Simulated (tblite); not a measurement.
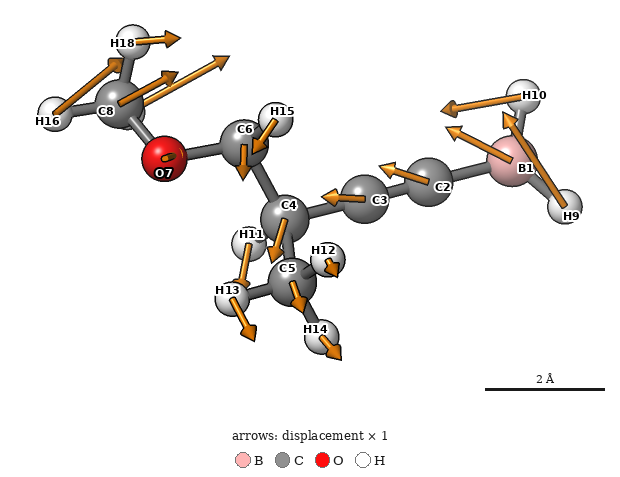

This is a relaxation of C6H10BO (multiplicity 2). The starting structure is drawn; orange arrows show the displacements, at their true length. The two geometries are superimposed by the best rigid fit.

A ball-and-stick model, seen at a tilt.

Theory: GFN2-xTB geometry optimisation, gas phase (tblite). 

**Atoms of which element are displaced furthest, and by how much?**

Hydrogen: up to 1.99 Å, against 1.27 Å for boron.

**Describe the change and its energy.**

After 245 geometry steps the energy has fallen by 117.7 kJ/mol. The largest moves after the best rigid fit, 1.99 Å, are those of H atoms. By element the largest moves are H 1.99 Å, B 1.27 Å, C 1.23 Å, O 0.98 Å. Near-neighbour distances that change, for instance: C–C 2.454 → 1.531 Å, B–C 1.541 → 1.468 Å, C–C 1.197 → 1.260 Å, C–C 1.533 → 1.490 Å. New bonds form, among them: C–C (2.45 → 1.53 Å). Among the angles between lasting bonds that change: C–C–C 109.5° → 61.7°, C–C–C 178.4° → 155.0°, C–C–C 110.7° → 120.7°. Among other motions, torsion angles change about C–O by about 40°.

The GFN2-xTB geometry optimisation behind this (18 atoms in its input) took 1.3 s of wall time on one thread of Arm Neoverse V2, with a peak memory of 0.18 GiB. The host was shared with other jobs, which can slow a run.
